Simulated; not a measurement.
**Al-W-Al stack of (100) layers: phonons along a line and the smearing**

Aim: see how the phonons of Al-W-Al stack of (100) layers along the first symmetry line respond to the electronic smearing. The first relaxation steps of the session are not shown, so no cell shown is the starting entry, unless a step says so.

Main program and level: unnamed code; DFT PBEsol, scalar-relativistic, plane waves, PAW; PAW set soft_1.

### 1. The cell after earlier relaxation steps

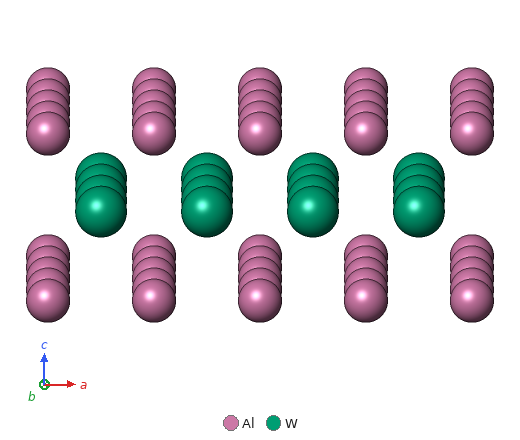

Start, viewed nearly edge on; aluminium pink, tungsten teal. 4×4×1 cells are drawn. Some periodic images of atoms are drawn too.

The cell holds 3 atoms: 2 Al and 1 W. Its edges and angles: a = 2.668 Å, b = 2.668 Å, c = 31.763 Å, α = 90.0°, β = 90.0°, γ = 90.0°. Vacuum lies along c.

### 2. Tight relaxation

Residual forces and stress shift phonon frequencies, so the cell is relaxed again, with tight thresholds and the mesh and smearing of this input. Earlier relaxation steps are not shown.

input.yaml reads:

```yaml
crystal:
  lattice:
    - [2.6681098511, 0.0, 0.0]
    - [0.0, 2.6681098511, 0.0]
    - [0.0, 0.0, 31.762700784]
  atoms:
    - { symbol: Al, position: [0.0, 0.0, 0.1692785153] }
    - { symbol: W, position: [0.5, 0.5, 0.2358324329] }
    - { symbol: Al, position: [0.0, 0.0, 0.3023863504] }
  periodic: [true, true, false]
kpoints:
  mp_grid: { grid: [12, 12, 1] }
hamiltonian:
  xc: pbesol
  pseudopotentials: { kind: paw, paw: { folder: soft_1 }, xc_functional: pbe }
scf:
  occupations: { method: methfessel_paxton, width: 0.2 }
output:
  forces: true
  stress: true
  eigenvalues: true
  write_density: true
  write_potential: true
  elf: true
  volumetric_format: npy
relax:
  adjacent_minimum: "off"
  f_tol: 0.001
  max_steps: 60
  cell: { stress_2d_tol: 0.002 }
```

Run with:

```
dft run input.yaml --threads 4 --pin off --max-ram 12288MiB --backend cpu --events-out ev --progress --plain --runs-dir out
```

Numbers of over 12 decimals in the logs are rounded to 6 here.

The program printed:

```text
[the first part of the log is left out]
  E_paw        = -9365.146871  (= ΣΔE_a)
  E_vpaw       = -171.886093  (= ΣTr[D̂ρ^β])
  E_aug_tail   = 0.000149  (compensation charges beyond the density's cutoff)
  E_ewald      = 15077.871410
  E_core_change = 0.260136  (= ΣΔE_core)
  E_smearing   = -0.003725  (= −TS)
  E_closure    = 0.000000  (closes the sum)
  Σ components = -11305.107497   (vs F -11305.107497, Δ=0.00e0)
--- Forces (eV/Å), atoms counted from 1 ---
  atom   1  Al     0.00000000     0.00000000    -0.00000848
  atom   2  W     -0.00000000    -0.00000000     0.00000000
  atom   3  Al    -0.00000000    -0.00000000     0.00000848
  max |Σ_I F_I| component: 3.16e-30 eV/Å
--- 2D stress c σ (N/m, compression-positive) ---
       -0.000110       0.000000      -0.000000
        0.000000      -0.000110      -0.000000
       -0.000000      -0.000000      -0.000000
  P = ½ c Tr σ = -0.0001 N/m
--- Band table (eV; the first three rows and the last of 28) ---
  k-point 0: bands = ["-78.6282", "-42.9526", "-42.3328", "-42.3328", "-14.8391", "-12.9668", "-10.5077", "-8.6413", "-6.4068", "-6.2112", "-3.0030", "-3.0030", "-0.8561", "-0.6381"]
  k-point 1: bands = ["-78.6229", "-42.9437", "-42.4121", "-42.3261", "-14.6595", "-12.8566", "-10.3131", "-8.4663", "-6.2971", "-6.2665", "-3.3122", "-2.9489", "-0.7294", "-0.6786"]
  k-point 2: bands = ["-78.6084", "-42.9190", "-42.6248", "-42.3079", "-14.1453", "-12.5366", "-9.8052", "-7.9432", "-6.5288", "-5.9875", "-3.7717", "-2.7966", "-1.5345", "-0.3717"]
  k-point 27: bands = ["-78.4711", "-43.2908", "-43.2908", "-42.6919", "-10.5571", "-8.2468", "-8.2468", "-5.5733", "-4.7224", "-4.7224", "-2.5450", "-1.8673", "-1.7547", "-1.7547"]
--- Relaxed structure (4 steps of the walk, 4 accepted, 1 SCFs on fresh bases) ---
  F+E_penalty+E_count = -11305.10749713 eV   max|allowed force component| = 8.481e-6 eV/Å   (the final SCF, on the basis selected at the relaxed cell)
  cell:  # Å, volume = 227.9980 Å³
    - [2.679211, 0, 0]
    - [0, 2.679211, 0]
    - [0, 0, 31.762700784]
  atoms:
    - { symbol: Al, position: [0, 0, 0.170099] }
    - { symbol: W, position: [0.5, 0.5, 0.235832] }
    - { symbol: Al, position: [0, 0, 0.301566] }
```

Run time: 11 s. Hardware: 4 threads of Arm Neoverse V2, shared host; peak memory 0.53 GiB; 39 s of CPU time.

The steps of the relaxation:

```tsv
step	energy less that of the first step (eV)	largest force component (eV/Å)	volume (Å³)
1	0.0000	0.0633	226.11
2	-0.0020	0.0266	227.39
3	-0.0021	0.0152	228.47
4	-0.0023	0.0001	228.00
5	-0.0024	0.0000	228.00
```

The log counts 1 steps on a newly chosen plane-wave basis, not all of them marked here; energy and pressure can jump at such steps.

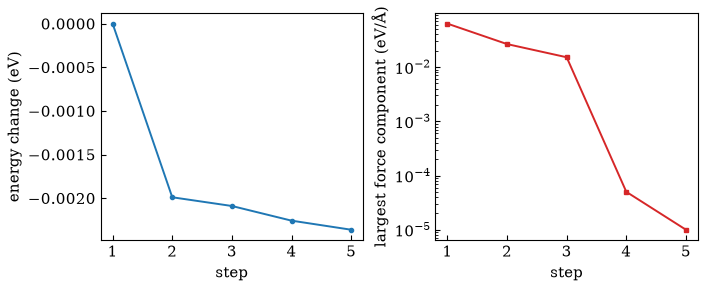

Energy and largest force along the relaxation.

```tsv
cell as run	before	after	change
a (Å)	2.668	2.679	+0.4 %
b (Å)	2.668	2.679	+0.4 %
```

The atoms that moved most (Å, along periodic axes as changes of fractional coordinates times the final cell, across vacuum about the mean position):

```tsv
atom	dx	dy	dz	length
Al1	0.000	0.000	0.026	0.026
Al3	0.000	0.000	-0.026	0.026
```

The relaxed structure:

```xyz
3
Lattice="2.6792 0.0000 0.0000 0.0000 2.6792 0.0000 0.0000 0.0000 31.7627" Properties=species:S:1:pos:R:3
Al    0.0000    0.0000    5.4028
W     1.3396    1.3396    7.4907
Al    0.0000    0.0000    9.5786
```

Numbers from this step:

```yaml
metallic_on_mesh: yes
gap_on_the_k_mesh: 0 eV
```

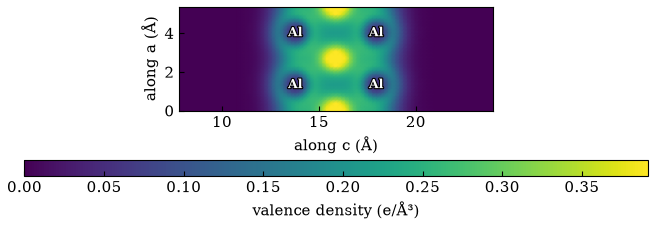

Valence density in the ca plane at fractional y = 0.000, with atoms of Al within 0.2 Å of it. It is the smooth field of the valence electrons, not physical close to the nuclei. The map starts off the cell's origin, so that atoms lie inside it. The far vacuum is left out of the map.

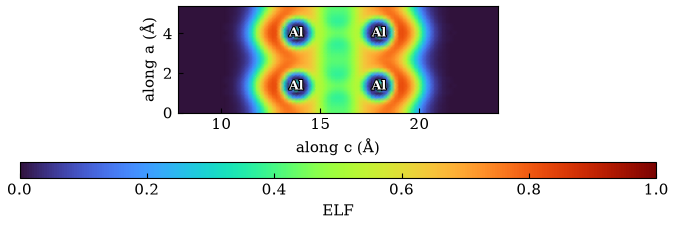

ELF in the ca plane at fractional y = 0.000, with atoms of Al within 0.2 Å of it. It is the smooth field of the valence electrons, not physical close to the nuclei. The map starts off the cell's origin, so that atoms lie inside it. The far vacuum is left out of the map.

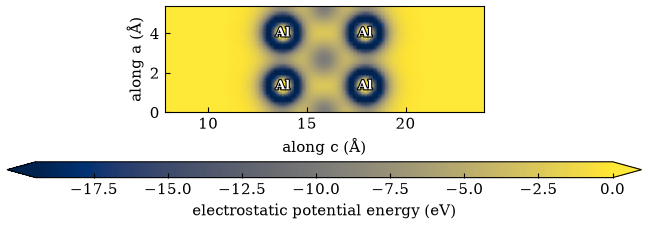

Electrostatic potential energy in the ca plane at fractional y = 0.000, with atoms of Al within 0.2 Å of it. With pseudopotentials it is smooth inside the atoms' cores, unlike the true potential. The map starts off the cell's origin, so that atoms lie inside it. The far vacuum is left out of the map.

### 3. Wavevectors along a line: Fermi–Dirac smearing of 0.1 eV

The smearing blurs the Fermi surface that screens the phonons; a Fermi–Dirac width is an electronic temperature.

input.yaml reads:

```yaml
crystal:
  lattice:
    - [2.6792105776, 0.0, 0.0]
    - [0.0, 2.6792105776, 0.0]
    - [0.0, 0.0, 31.762700784]
  atoms:
    - { symbol: Al, position: [0.0, 0.0, 0.1700988223] }
    - { symbol: W, position: [0.5, 0.5, 0.2358324329] }
    - { symbol: Al, position: [0.0, 0.0, 0.3015660434] }
  periodic: [true, true, false]
kpoints:
  mp_grid: { grid: [16, 16, 1] }
hamiltonian:
  xc: pbesol
  pseudopotentials: { kind: paw, paw: { folder: soft_1 }, xc_functional: pbe }
scf:
  occupations: { method: fermi_dirac, width: 0.1 }
output:
  eigenvalues: true
phonons:
  method: dfpt
  qpoints:
    - [0, 0, 0]
    - [0.0, 0.0625, 0.0]
    - [0.0, 0.1875, 0.0]
    - [0.0, 0.3125, 0.0]
    - [0.0, 0.4375, 0.0]
```

The program printed:

```text
Warning: crystal.symmetry: narrowed to the stabiliser of the run's FFT grids — unitary ops 16 → 8. A phonons.method: dfpt run fills in the rows of the dynamical matrix that it does not solve by its symmetry operations, which is exact only for operations that map its FFT grids onto themselves: filled in by any other, the frequencies could depend on the order in which like atoms are typed, or, by more than the grids' own error, on where the crystal sits among the grids' points. Excluded: 8 operations. The run can therefore solve more perturbations, solve them on more k-points, or both, and cost more. [rest of the remark cut]
[...]
Crystal: 3 atoms, lattice volume = 227.998 Å³
Basis set: ecut = 420 eV, 4471 PW (Γ), exchange–correlation on 36×36×432 points (8 copies of the dense FFT grid, shifted against one another)
Bands: 14, of which v1, the nominal top of the filled ones, is band 10 counted from 1 (9 counted from 0)
Symmetry: 16 space group operations
k-points: 45 of 256 (irreducible under 8 space group operations)
[...]
SCF iter   1: F=—  HF=-11306.318445 eV  |F-HF|=—  |Δ(HF+E_count)|=         —  Δρ=2.11e-2  dr2=8.81e0  ethr=3.10e-3  ⟨swp⟩=14.3  Hψ=7067  notcnv=0
[...]
SCF iter  10: F=-11305.148805 eV  HF=-11305.148805 eV  |F-HF|=3.57e-10  |Δ(HF+E_count)|=   4.82e-9  Δρ=3.37e-8  dr2=3.90e-12  ethr=1.00e-12  ⟨swp⟩=16.3  Hψ=6106  notcnv=0
SCF 1 converged in 10 iterations: F = -11305.148805 eV  dr2 = 3.90e-12
[...]
NSCF: frozen V_eff on 45 k-points
[...]
DFPT response loops at q = (0, 0, 0) (fractional): preconditioner auto → none (partly filled bands, converged f_vac=0.714); β = 0.50; Broyden in place of MSR1
[...]
SCF converged after 10 iterations
Free energy (F): -11305.148805 eV
[...]
Internal energy: -11305.065447 eV  (E = F + TS)
E sigma→0 (E₀):  -11305.107126 eV
Entropy (-TS):   -0.083357 eV (-27.786 meV/atom)
Fermi energy:    -4.793493 eV
[...]
--- Band table (eV; the first three rows and the last of 45) ---
  k-point 0: bands = [... 6 lower, -10.5297, -8.6860, -6.4224, -6.2154, -3.0478, -3.0478, -0.8561, -0.6371]
  k-point 1: bands = [... 6 lower, -10.4189, -8.5877, -6.3607, -6.2456, -3.2321, -3.0172, -0.7847, -0.5736]
  k-point 2: bands = [... 6 lower, -10.1113, -8.2907, -6.3720, -6.1801, -3.5971, -2.9286, -1.1232, -0.5744]
  k-point 44: bands = [... 6 lower, -8.2799, -5.6007, -4.7290, -4.7290, -2.5577, -1.8685, -1.7562, -1.7562]
--- Phonons (Γ-DFPT): 6 representative perturbations + reference (Σ response iterations 26) ---
  ASR residual: 1.329e-3 → 0.000e0 eV/Å²; symmetrization residual: 2.608e-6 eV/Å²
  The last average, over the group as it would stand without the narrowing to the FFT grids, took up to 5.997e-7 eV/Å² of the zone centre's force constants
  ASR residual per site (eV/Å²): 2.05e-5 1.33e-3 2.02e-5
  Γ frequencies (cm⁻¹): 0.00 0.00 0.00 138.65 138.65 146.98 146.98 219.66 245.66
  non-analytic LO–TO correction: not included (Born effective charges unavailable; polar crystals: no LO–TO splitting at Γ)
--- Phonons (arbitrary-q DFPT): 5 explicit q-points ---
  q = [0, 0, 0] (of the zone-centre solve; hermiticity 5.63e-7, symmetrization 8.10e-13, taken by the last average 6.48e-8): -0.00 -0.00 0.00 138.65 138.65 146.98 146.98 219.66 245.66
  q = [0, 0.0625, 0] (9 solved perturbations on 144 of 256 k-point pairs; hermiticity 4.42e-7, symmetrization 1.34e-9, taken by the last average 1.29e-7): -20.11 -1.06 37.46 137.07 145.64 148.34 157.55 219.71 243.99
[...]
sum rule: each row above includes the acoustic sum rule's correction from the zone centre's row sums; it moved no ω² by more than (1.40 cm⁻¹)²
```

It took 6.4 min on 4 threads; peak memory 1.4 GiB.

In the SCF lines HF is the Harris–Foulkes energy and dr2 the Hartree energy of the density residual, in eV; the loop may stop once dr2 is under the threshold and the program's other checks hold. Hψ counts applications of the Hamiltonian.

Each wavevector solved by linear response. Frequency against |q| along the line; 7 of 9 lines:

```tsv
|q| along the line (Å⁻¹)	mode 1 (cm⁻¹)	mode 2 (cm⁻¹)	mode 3 (cm⁻¹)	mode 4 (cm⁻¹)	mode 5 (cm⁻¹)	mode 6 (cm⁻¹)	mode 7 (cm⁻¹)
0.000	0	0	0	139	139	147	147
0.147	-20.1	-1.06	37.5	137	146	148	158
0.440	-44.5	10.7	90.2	125	137	209	210
0.733	-74.3	35.2	101	118	122	202	222
1.026	-90.8	72.8	85.5	104	131	186	239
```

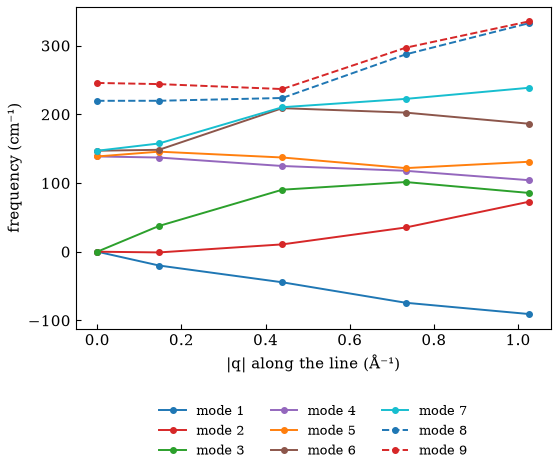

Frequency, plotted against |q| along the line.

### 4. Wavevectors along a line: Fermi–Dirac smearing of 0.25 eV

The smearing blurs the Fermi surface that screens the phonons; a Fermi–Dirac width is an electronic temperature.

Changes to input.yaml since step 3:

```diff
@@ -16,3 +16,3 @@
 scf:
-  occupations: { method: fermi_dirac, width: 0.1 }
+  occupations: { method: fermi_dirac, width: 0.25 }
 output:
```

Wider smearing eases the sum over k-points of a metal but moves the result away from its zero-temperature value.

The program printed:

```text
[...]
band count auto-derived: 16 (N_el = 20.0; filled up to band 10; 14 by the electrons, moments and atoms)
[...]
Crystal: 3 atoms, lattice volume = 227.998 Å³
Basis set: ecut = 420 eV, 4471 PW (Γ), exchange–correlation on 36×36×432 points (8 copies of the dense FFT grid, shifted against one another)
Bands: 16, of which v1, the nominal top of the filled ones, is band 10 counted from 1 (9 counted from 0)
Symmetry: 16 space group operations
k-points: 45 of 256 (irreducible under 8 space group operations)
[...]
SCF iter   1: F=—  HF=-11306.521090 eV  |F-HF|=—  |Δ(HF+E_count)|=         —  Δρ=2.12e-2  dr2=9.07e0  ethr=3.10e-3  ⟨swp⟩=14.7  Hψ=7921  notcnv=0
[...]
SCF iter  10: F=-11305.344541 eV  HF=-11305.344541 eV  |F-HF|=1.38e-10  |Δ(HF+E_count)|=   2.10e-9  Δρ=3.87e-8  dr2=1.97e-12  ethr=1.00e-12  ⟨swp⟩=17.7  Hψ=7202  notcnv=0
SCF 1 converged in 10 iterations: F = -11305.344541 eV  dr2 = 1.97e-12
[...]
WARN: eigensolver did not converge in 23 slots of this pass, the one above among them; of largest residual over every band (k=2): 1 band(s) unlocked (lowest unlocked band 15, counted from 0; max residual 2.17e-3 eV among the unlocked bands, 2.17e-3 eV over every band); of lowest unlocked band (k=0): band 15
[...]
SCF converged after 10 iterations
Free energy (F): -11305.344541 eV
[...]
Internal energy: -11304.904344 eV  (E = F + TS)
E sigma→0 (E₀):  -11305.124442 eV
Entropy (-TS):   -0.440197 eV (-146.732 meV/atom)
Fermi energy:    -4.772594 eV
[...]
--- Band table (eV; the first three rows and the last of 45) ---
  k-point 0: bands = [... 6 lower, -10.5327, -8.6949, -6.4219, -6.2134, -3.0463, -3.0463, -0.8571 (-0.8583°), -0.6384 (-0.6416°), ... 2 higher]
  k-point 1: bands = [... 6 lower, -10.4219, -8.5965, -6.3601, -6.2437, -3.2306, -3.0157, -0.7856 (-0.7868°), -0.5800 (-0.5800°), ... 2 higher]
  k-point 2: bands = [... 6 lower, -10.1146, -8.2992, -6.3702, -6.1796, -3.5953, -2.9271, -1.1297 (-1.1297°), -0.5753 (-0.5763°), ... 2 higher]
  k-point 44: bands = [... 6 lower, -8.2779, -5.5979, -4.7244, -4.7244, -2.5544, -1.8639, -1.7526, -1.7526, ... 2 higher]
  ° read free of the cell's end (the report's vacuum.weakly_bound_levels)
[...]
ASR residual: 1.494e-3 → 0.000e0 eV/Å²; symmetrization residual: 2.510e-6 eV/Å²
[...]
ASR residual per site (eV/Å²): 5.25e-5 1.49e-3 4.38e-5
  Γ frequencies (cm⁻¹): 0.00 0.00 0.00 140.12 140.12 147.73 147.73 226.46 246.82
[...]
--- Phonons (arbitrary-q DFPT): 5 explicit q-points ---
[...]
```

Run time: 7.9 min. Hardware: 4 threads; peak memory 1.5 GiB.

Each wavevector solved by linear response. The frequency by |q| along the line; 7 of 9 lines:

```tsv
|q| along the line (Å⁻¹)	mode 1 (cm⁻¹)	mode 2 (cm⁻¹)	mode 3 (cm⁻¹)	mode 4 (cm⁻¹)	mode 5 (cm⁻¹)	mode 6 (cm⁻¹)	mode 7 (cm⁻¹)
0.000	0	0	0	140	140	148	148
0.147	-15.9	4.89	39.1	139	147	152	159
0.440	-41.7	30.9	92.5	126	139	215	219
0.733	-64.6	60.1	108	121	123	208	225
1.026	-81.0	92.3	95.7	106	129	193	234
```

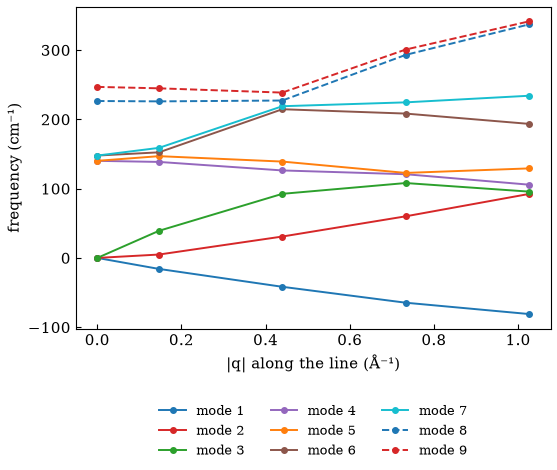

Frequency against |q| along the line.

Against step 3 (now smearing width 0.25 eV), the free energy moves by -65.2 meV an atom.

### 5. Wavevectors along a line: Fermi–Dirac smearing of 0.04 eV

Each wavevector is solved by itself, so no interpolation smooths a dip of the branch.

Changes to input.yaml since step 4:

```diff
@@ -16,3 +16,3 @@
 scf:
-  occupations: { method: fermi_dirac, width: 0.25 }
+  occupations: { method: fermi_dirac, width: 0.04 }
 output:
```

Narrower smearing comes nearer the zero-temperature value but asks more of the mesh.

The program printed:

```text
[...]
Crystal: 3 atoms, lattice volume = 227.998 Å³
Basis set: ecut = 420 eV, 4471 PW (Γ), exchange–correlation on 36×36×432 points (8 copies of the dense FFT grid, shifted against one another)
Bands: 14, of which v1, the nominal top of the filled ones, is band 10 counted from 1 (9 counted from 0)
Symmetry: 16 space group operations
k-points: 45 of 256 (irreducible under 8 space group operations)
[...]
SCF iter   1: F=—  HF=-11306.284999 eV  |F-HF|=—  |Δ(HF+E_count)|=         —  Δρ=2.09e-2  dr2=8.48e0  ethr=3.10e-3  ⟨swp⟩=15.6  Hψ=7358  notcnv=0
[...]
SCF iter  10: F=-11305.112722 eV  HF=-11305.112722 eV  |F-HF|=5.64e-10  |Δ(HF+E_count)|=   5.43e-9  Δρ=4.85e-8  dr2=8.91e-12  ethr=1.00e-12  ⟨swp⟩=12.1  Hψ=6237  notcnv=0
SCF 1 converged in 10 iterations: F = -11305.112722 eV  dr2 = 8.91e-12
[...]
SCF converged after 10 iterations
Free energy (F): -11305.112722 eV
[...]
Internal energy: -11305.099258 eV  (E = F + TS)
E sigma→0 (E₀):  -11305.105990 eV
Entropy (-TS):   -0.013463 eV (-4.488 meV/atom)
Fermi energy:    -4.797435 eV
[...]
--- Band table (eV; the first three rows and the last of 45) ---
  k-point 0: bands = [... 6 lower, -10.5182, -8.6646, -6.4190, -6.2144, -3.0412, -3.0412, -0.8557, -0.6364]
  k-point 1: bands = [... 6 lower, -10.4072, -8.5663, -6.3572, -6.2444, -3.2262, -3.0106, -0.7843, -0.5524]
  k-point 2: bands = [... 6 lower, -10.0994, -8.2697, -6.3698, -6.1766, -3.5928, -2.9220, -1.1022, -0.5740]
  k-point 44: bands = [... 6 lower, -8.2750, -5.5990, -4.7285, -4.7285, -2.5550, -1.8696, -1.7557, -1.7557]
[...]
ASR residual: 2.828e-5 → 0.000e0 eV/Å²; symmetrization residual: 2.399e-6 eV/Å²
[...]
ASR residual per site (eV/Å²): 2.31e-5 2.83e-5 2.27e-5
  Γ frequencies (cm⁻¹): 0.00 0.00 0.00 138.24 138.24 147.16 147.16 218.01 244.30
[...]
--- Phonons (arbitrary-q DFPT): 5 explicit q-points ---
[...]
```

Elapsed: 6.7 min, on 4 threads; peak memory 1.4 GiB; 26 min of CPU time.

Each wavevector solved by linear response. Table of frequency by |q| along the line; 7 of 9 lines:

```tsv
|q| along the line (Å⁻¹)	mode 1 (cm⁻¹)	mode 2 (cm⁻¹)	mode 3 (cm⁻¹)	mode 4 (cm⁻¹)	mode 5 (cm⁻¹)	mode 6 (cm⁻¹)	mode 7 (cm⁻¹)
0.000	0	0	0	138	138	147	147
0.147	-22.9	-4.62	35.9	136	145	146	157
0.440	-44.0	-22.1	89.9	124	136	204	207
0.733	-73.5	-28.5	98.7	118	122	198	222
1.026	-92.7	59.2	77.8	106	129	182	242
```

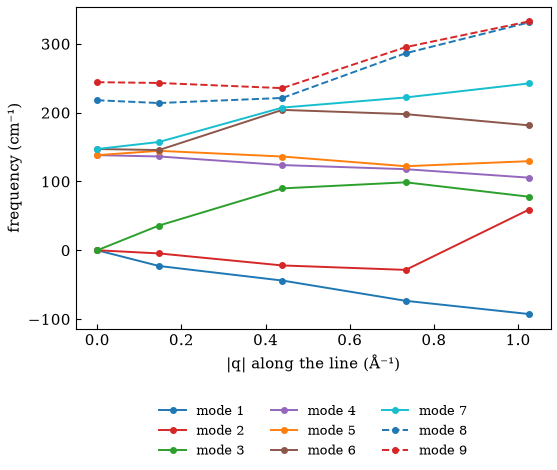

Frequency against |q| along the line.

Against step 3 (now smearing width 0.04 eV), the free energy moves by +12.0 meV an atom.

(Continued in part 2 of 2.)

[Logs are printed without paths, hosts, clocks, repeated set-up lines and the standing remarks that a program may print on its own settings, such as how far it seeks lower states.]

[Hosts, paths, dates, database ids (printed as entryN), source tags and the programs' standing remarks are cut or masked in the printed files.]
